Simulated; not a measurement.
Geometry relaxation, with input and output: Pt

- system: Pt (1 atom in the cell)
- method: DFT, PBE, plane waves, PAW, no spin polarisation

The structure was built on a prototype by a generator; it need not be a known phase.

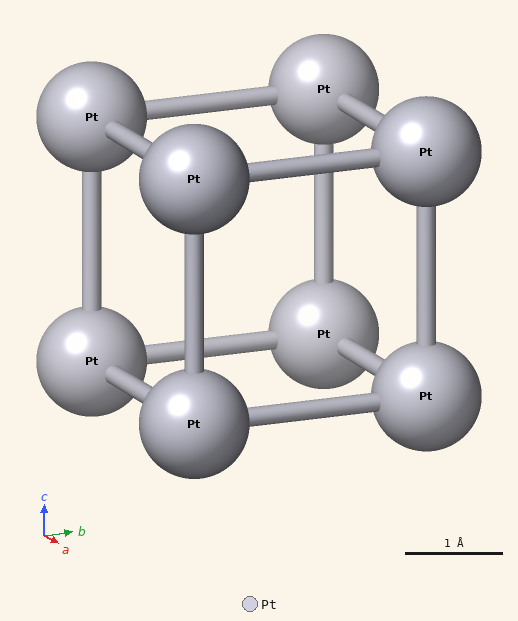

**Figure 1.** The structure as given in the input (ball-and-stick view of the cell of the calculation, seen slightly off an axis). Near neighbours in the crystal (not all of them lie inside the picture): Pt has 6 Pt at 2.63 Å.

Input:
```yaml
crystal:
  lattice:
    - [2.62842468, 0.0, 0.0]
    - [0.0, 2.62842468, 0.0]
    - [0.0, 0.0, 2.62842468]
  atoms:
    - { symbol: Pt, position: [0.0, 0.0, 0.0] }
kpoints:
  mp_grid: { grid: [12, 12, 12] }
scf:
  occupations: { method: fermi_dirac, width: 0.08 }
hamiltonian:
  xc: pbe
  pseudopotentials: { kind: paw }
output:
  forces: true
  stress: true
relax:
  f_tol: 0.005
  max_steps: 80
  cell: {}
accuracy: low
```

Command:
```bash
dft run input.yaml --threads 1 --pin off --max-ram 2048MiB --backend cpu --events-out ev --progress --plain --runs-dir out
```

Log:
```
The last accepted step is kept in [file] (removed where the run ends without a failure and the disk answers)
Engine: dft, x86_64-unknown-linux-gnu
Pseudopotentials: kind: paw
Pseudopotential: Pt, paw, valence charge 18, recommended cutoff 420 eV (normal), Pt.paw
Functional definition: PBE
  parameter kappa = 0.804
  parameter beta = 0.06672455060314922
  exchange = pbe_x(kappa = kappa, mu = beta*pi^2/3)
  correlation = pbe_c(beta = beta)
Crystal: 1 atoms, lattice volume = 18.159 Å³
Basis set: ecut = 420 eV, 365 PW (Γ), exchange–correlation on 36×36×36 points (8 copies of the dense FFT grid, shifted against one another)
Bands: 13, of which v1, the nominal top of the filled ones, is band 9 counted from 1 (8 counted from 0)
Symmetry: 48 space group operations
Space group: Pm-3m (ITA 221), of the structure as read, at distance tolerance 2.6e-5 Å
k-points: 84 of 1728
Non-local potential: Pt, projectors of the file, l = 0: 3, l = 1: 2, l = 2: 2, l = 3: 1
PAW form: soft (Blöchl's): semilocal exchange-correlation on the pseudo side does not see the compensation charge
PAW one-centre angular grid: Pt, 590 points (default); XC on 64 Gauss nodes
Initial density: superposition of atomic densities (neutral atoms: chi_scale 0, normalization atom), corrected by the library's trained network
Initial wavefunctions: pseudopotential atomic-orbital guess
Functional: x = pbe(κ = 0.804, μ = 0.2195149727645171), c = pbe(β = 0.06672455060314922)
SCF iter   1: F=—  HF=-12522.579276 eV  |F-HF|=—  |Δ(HF+E_count)|=         —  Δρ=2.93e-3  dr2=1.18e-3  ethr=1.77e-3  ⟨swp⟩=4.8  Hψ=5757  notcnv=0
preconditioner: auto → none  [metal: Δε(μ)=0.027 eV  Ē_g=12.940 eV  σ=0.080 eV  W_gap=0.08  n_scr=6 (ndim 8)  ℏωp=27.6 eV  f_vac=0.000  D(μ)=1.32/eV (n_scr^D=18)  sad-step TF]
SCF iter   2: F=—  HF=-12522.579715 eV  |F-HF|=—  |Δ(HF+E_count)|=   4.39e-4  Δρ=1.51e-3  dr2=3.04e-4  ethr=6.57e-6  ⟨swp⟩=2.0  Hψ=2114  notcnv=0
SCF iter   3: F=—  HF=-12522.579820 eV  |F-HF|=—  |Δ(HF+E_count)|=   1.04e-4  Δρ=2.37e-4  dr2=1.06e-5  ethr=1.69e-6  ⟨swp⟩=2.2  Hψ=1393  notcnv=0
SCF iter   4: F=—  HF=-12522.579799 eV  |F-HF|=—  |Δ(HF+E_count)|=   2.05e-5  Δρ=5.76e-5  dr2=5.05e-7  ethr=5.89e-8  ⟨swp⟩=2.0  Hψ=1443  notcnv=0
iter 5 did not close the SCF: its close was put off for the readings that it lacked (scf_convergence_deferred on its scf_iter line)
SCF iter   5: F=-12522.579799 eV  HF=-12522.579799 eV  |F-HF|=1.47e-9  |Δ(HF+E_count)|=   7.24e-8  Δρ=4.65e-6  dr2=1.67e-9  ethr=2.80e-9  ⟨swp⟩=2.4  Hψ=1641  notcnv=0
SCF iter   6: F=-12522.579799 eV  HF=-12522.579799 eV  |F-HF|=1.27e-11  |Δ(HF+E_count)|=   1.66e-9  Δρ=6.33e-7  dr2=5.92e-11  ethr=9.28e-12  ⟨swp⟩=1.7  Hψ=3062  notcnv=0
SCF 1 converged in 6 iterations: F = -12522.579799 eV  dr2 = 5.92e-11
  greatest PAW one-centre occupation: 1.000 electrons in one spin orbital (limit 2), on the Pt atom at site 0 (counted from 0), in its partial waves of l = 0
relax step   1: F+E_penalty+E_count = -12522.57979911 eV  Δ(F+E_penalty+E_count) = +0.000e0 eV  max|allowed force component| = 0.000e0 eV/Å  Δτ_max = 0.0000 Å  P = -0.738 GPa  Ω = 18.159 Å³  (6 SCF iters, dr2 threshold 1.00e-7 eV, accepted)
Crystal: 1 atoms, lattice volume = 18.001 Å³
Initial density: handed on by an earlier stage of this run
Initial wavefunctions: those handed on with the density
iter 1 solved again at ethr=1.90e-7 eV; its pass at ethr=3.10e-3 eV (dr2=3.42e-5 eV) is discarded
SCF iter   1: F=—  HF=-12522.579837 eV  |F-HF|=—  |Δ(HF+E_count)|=         —  Δρ=5.66e-4  dr2=4.16e-5  ethr=1.90e-7  ⟨swp⟩=2.0  Hψ=7248  notcnv=0
preconditioner: auto → none  [metal: Δε(μ)=0.031 eV  Ē_g=13.031 eV  σ=0.080 eV  W_gap=0.10  n_scr=6 (ndim 8)  ℏωp=27.7 eV  f_vac=0.000  D(μ)=1.31/eV (n_scr^D=18)]
SCF iter   2: F=—  HF=-12522.579801 eV  |F-HF|=—  |Δ(HF+E_count)|=   3.63e-5  Δρ=2.80e-4  dr2=5.45e-6  ethr=1.90e-7  ⟨swp⟩=2.0  Hψ=1480  notcnv=0
SCF iter   3: F=—  HF=-12522.579800 eV  |F-HF|=—  |Δ(HF+E_count)|=   4.20e-7  Δρ=1.19e-4  dr2=8.62e-7  ethr=3.03e-8  ⟨swp⟩=2.7  Hψ=1855  notcnv=0
SCF iter   4: F=—  HF=-12522.579800 eV  |F-HF|=—  |Δ(HF+E_count)|=   2.06e-7  Δρ=5.24e-5  dr2=1.61e-7  ethr=4.79e-9  ⟨swp⟩=1.0  Hψ=1092  notcnv=0
SCF iter   5: F=-12522.579800 eV  HF=-12522.579800 eV  |F-HF|=1.41e-9  |Δ(HF+E_count)|=   4.36e-8  Δρ=1.08e-5  dr2=7.05e-9  ethr=5.56e-10  ⟨swp⟩=3.8  Hψ=3085  notcnv=0
SCF 2 converged in 5 iterations: F = -12522.579800 eV  dr2 = 7.05e-9
relax step   2: F+E_penalty+E_count = -12522.57980044 eV  Δ(F+E_penalty+E_count) = -1.328e-6 eV  max|allowed force component| = 0.000e0 eV/Å  Δτ_max = 0.0000 Å  P = +0.886 GPa  Ω = 18.001 Å³  energy of the carried Pulay correction = +6.668e-5 eV  (5 SCF iters, dr2 threshold 1.00e-7 eV, rejected (line search))
Crystal: 1 atoms, lattice volume = 18.087 Å³
iter 1 solved again at ethr=4.66e-8 eV; its pass at ethr=3.10e-3 eV (dr2=8.38e-6 eV) is discarded
SCF iter   1: F=—  HF=-12522.580030 eV  |F-HF|=—  |Δ(HF+E_count)|=         —  Δρ=2.98e-4  dr2=1.18e-5  ethr=4.66e-8  ⟨swp⟩=2.0  Hψ=7003  notcnv=0
preconditioner: auto → none  [metal: Δε(μ)=0.013 eV  Ē_g=12.962 eV  σ=0.080 eV  W_gap=0.04  n_scr=6 (ndim 8)  ℏωp=27.6 eV  f_vac=0.000  D(μ)=1.32/eV (n_scr^D=18)]
SCF iter   2: F=—  HF=-12522.580001 eV  |F-HF|=—  |Δ(HF+E_count)|=   2.90e-5  Δρ=1.48e-4  dr2=1.55e-6  ethr=4.66e-8  ⟨swp⟩=2.0  Hψ=1503  notcnv=0
SCF iter   3: F=—  HF=-12522.579998 eV  |F-HF|=—  |Δ(HF+E_count)|=   3.66e-6  Δρ=6.28e-5  dr2=2.42e-7  ethr=8.61e-9  ⟨swp⟩=2.8  Hψ=1870  notcnv=0
SCF iter   4: F=—  HF=-12522.579998 eV  |F-HF|=—  |Δ(HF+E_count)|=   5.80e-8  Δρ=2.56e-5  dr2=3.84e-8  ethr=1.35e-9  ⟨swp⟩=1.0  Hψ=1092  notcnv=0
SCF iter   5: F=—  HF=-12522.579998 eV  |F-HF|=—  |Δ(HF+E_count)|=   1.10e-8  Δρ=4.84e-6  dr2=1.42e-9  ethr=2.13e-10  ⟨swp⟩=1.2  Hψ=1177  notcnv=0
SCF iter   6: F=—  HF=-12522.579998 eV  |F-HF|=—  |Δ(HF+E_count)|=  5.24e-10  Δρ=4.52e-7  dr2=1.19e-11  ethr=7.90e-12  ⟨swp⟩=2.0  Hψ=1729  notcnv=0
SCF iter   7: F=-12522.579998 eV  HF=-12522.579998 eV  |F-HF|=1.82e-12  |Δ(HF+E_count)|=  9.09e-12  Δρ=3.49e-8  dr2=6.78e-14  ethr=1.00e-12  ⟨swp⟩=4.9  Hψ=3929  notcnv=0
SCF 3 converged in 7 iterations: F = -12522.579998 eV  dr2 = 6.78e-14
relax step   3: F+E_penalty+E_count = -12522.57999772 eV  Δ(F+E_penalty+E_count) = -1.986e-4 eV  max|allowed force component| = 0.000e0 eV/Å  Δτ_max = 0.0000 Å  P = -0.008 GPa  Ω = 18.087 Å³  energy of the carried Pulay correction = +3.037e-5 eV  (7 SCF iters, accepted)
Initial wavefunctions: pseudopotential atomic-orbital guess (no wavefunctions were taken with the density)
iter 1 solved again at ethr=2.46e-9 eV; its pass at ethr=3.10e-3 eV (dr2=4.43e-7 eV) is discarded
SCF iter   1: F=—  HF=-12522.579998 eV  |F-HF|=—  |Δ(HF+E_count)|=         —  Δρ=1.12e-5  dr2=4.12e-9  ethr=2.46e-9  ⟨swp⟩=3.8  Hψ=9343  notcnv=0
preconditioner: auto → none  [metal: Δε(μ)=0.011 eV  Ē_g=12.960 eV  σ=0.080 eV  W_gap=0.04  n_scr=6 (ndim 8)  ℏωp=27.6 eV  f_vac=0.000  D(μ)=1.32/eV (n_scr^D=18)]
SCF iter   2: F=—  HF=-12522.579969 eV  |F-HF|=—  |Δ(HF+E_count)|=   2.92e-5  Δρ=5.55e-6  dr2=9.68e-10  ethr=2.29e-11  ⟨swp⟩=2.1  Hψ=1814  notcnv=0
SCF iter   3: F=—  HF=-12522.579969 eV  |F-HF|=—  |Δ(HF+E_count)|=  3.73e-10  Δρ=1.52e-6  dr2=3.03e-10  ethr=5.38e-12  ⟨swp⟩=2.1  Hψ=1474  notcnv=0
SCF iter   4: F=-12522.579969 eV  HF=-12522.579969 eV  |F-HF|=1.82e-12  |Δ(HF+E_count)|=  5.28e-11  Δρ=2.63e-7  dr2=4.01e-12  ethr=1.00e-12  ⟨swp⟩=3.7  Hψ=4848  notcnv=0
SCF 4 converged in 4 iterations: F = -12522.579969 eV  dr2 = 4.01e-12
relax step   4: F+E_penalty+E_count = -12522.57996868 eV  Δ(F+E_penalty+E_count) = +2.904e-5 eV  max|allowed force component| = 0.000e0 eV/Å  Δτ_max = 0.0000 Å  P = -0.006 GPa  Ω = 18.087 Å³  stress off target by 5.98e-3 GPa  SCF on the basis re-selected at this cell (its energy is not comparable with the rows above)  (4 SCF iters)
```

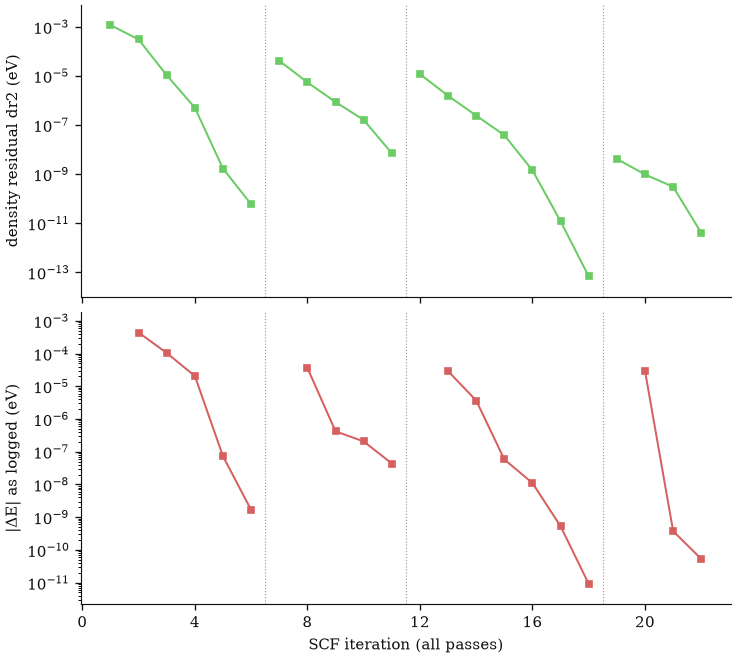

**Figure 2.** Convergence of the self-consistent field: density residual dr2 and size of the energy change against the SCF iteration. The dotted lines part the SCF passes of the relaxation: geometry steps, rejected trials and re-solves on a re-selected basis. The passes take 6, 5, 7 and 4 iterations.

```
basis re-selected at this cell: Δ(F+E_penalty+E_count) = +2.904e-5 eV, ΔP = +0.002 GPa vs the last step (what re-selecting the basis moved, of the pressure what is left beyond the Pulay correction that the steps carried, after the strain that the cell walked since its last selection, with what the two solves' SCF thresholds leave and, on support functions, any second-order correction that the steps lacked; it is no measure of the basis error at this ecutwfc). This SCF's stress stands 5.98e-3 GPa from its target on what of the cell is left free (relax.cell.stress_tol is 5.00e-2 GPa) and its largest allowed force component is 0.00e0 eV/Å (relax.f_tol is 5.00e-3 eV/Å): within both
SCF converged after 4 iterations
Free energy (F): -12522.579969 eV
Harris-Foulkes:  -12522.579969 eV  (|F-HF|=1.82e-12)
Internal energy: -12522.551890 eV  (E = F + TS)
E sigma→0 (E₀):  -12522.565929 eV
Entropy (-TS):   -0.028079 eV (-28.079 meV/atom)
Fermi energy:    18.248095 eV
--- Per-component energies (eV) ---
  E_band       = -210.287354
  E_kinetic    = 637.328483
  E_local      = -1789.815234  (includes V_loc(G=0)·N_el)
  E_nonlocal   = 200.254713
  E_hartree    = 666.724100
  E_xc         = -261.187100
  E_vxc        = -301.980155  (∫ρ·V_xc dr)
  E_paw        = -9454.402890  (= ΣΔE_a)
  E_vpaw       = -289.523510  (= ΣTr[D̂ρ^β])
  E_aug_tail   = 0.000199  (compensation charges beyond the density's cutoff)
  E_ewald      = -2521.454160
  E_smearing   = -0.028079  (= −TS)
  E_closure    = 0.000000  (closes the sum)
  Σ components = -12522.579969   (vs F -12522.579969, Δ=0.00e0)
--- Forces (eV/Å), atoms counted from 1 ---
  atom   1  Pt    -0.00000000    -0.00000000     0.00000000
  max |Σ_I F_I| component: 1.64e-31 eV/Å
--- Stress (GPa, compression-positive) ---
       -0.005978       0.000000       0.000000
        0.000000      -0.005978       0.000000
        0.000000       0.000000      -0.005978
  P = ⅓ Tr σ = -0.0060 GPa (-0.060 kbar)
--- Relaxed structure (3 steps of the walk, 2 accepted, 1 SCFs on fresh bases) ---
  F+E_penalty+E_count = -12522.57996868 eV   max|allowed force component| = 0.000e0 eV/Å   (the final SCF, on the basis selected at the relaxed cell)
  cell:  # Å, volume = 18.0868 Å³
    - [2.624947425543995, 3.081487911019577e-33, 0.0]
    - [3.081487911019577e-33, 2.624947425543995, 0.0]
    - [0.0, 0.0, 2.624947425543995]
  atoms:
    - { symbol: Pt, position: [0.0, 0.0, 0.0] }
```

Trajectory as extended XYZ (Å, eV, eV/Å), 4 frames, from step=1 to step=4:
```
1
Lattice="2.6284 0.0000 0.0000 0.0000 2.6284 0.0000 0.0000 0.0000 2.6284" Properties=species:S:1:pos:R:3:forces:R:3 step=1 energy=-12522.57980 pressure_GPa=-0.74
Pt    0.0000    0.0000    0.0000    0.0000   0.0000   0.0000
1
Lattice="2.6208 0.0000 0.0000 0.0000 2.6208 0.0000 0.0000 0.0000 2.6208" Properties=species:S:1:pos:R:3:forces:R:3 step=2 energy=-12522.57980 pressure_GPa=0.89 accepted=F
Pt    0.0000    0.0000    0.0000    0.0000   0.0000   0.0000
1
Lattice="2.6249 0.0000 0.0000 0.0000 2.6249 0.0000 0.0000 0.0000 2.6249" Properties=species:S:1:pos:R:3:forces:R:3 step=3 energy=-12522.58000 pressure_GPa=-0.01
Pt    0.0000    0.0000    0.0000    0.0000   0.0000   0.0000
1
Lattice="2.6249 0.0000 0.0000 0.0000 2.6249 0.0000 0.0000 0.0000 2.6249" Properties=species:S:1:pos:R:3:forces:R:3 step=4 energy=-12522.57997 pressure_GPa=-0.01
Pt    0.0000    0.0000    0.0000    0.0000   0.0000   0.0000
```

Summary:

```csv
quantity,value
outcome,converged
space group (tolerance 0.01 Å),Pm-3m (221)
electrons treated,18
free energy,−12522.5800 eV
Fermi energy,18.248 eV
pressure,−0.01 GPa
final volume,18.09 Å³
largest force (length of the vector) at the end,under 0.001 eV/Å
final cell,"a = 2.625 Å, b = 2.625 Å, c = 2.625 Å, α = 90.00°, β = 90.00°, γ = 90.00°"
hardware,"1 thread of an x86-64 CPU, shared host"
wall time,3 s
peak memory,0.33 GiB
```

Settings chosen away from the usual ones: accuracy = "low". These settings are looser than, or depart from, a standard set-up, so the numbers are not reference values for this system. The input asks for low accuracy. Spin–orbit coupling is left out, which matters for Pt.
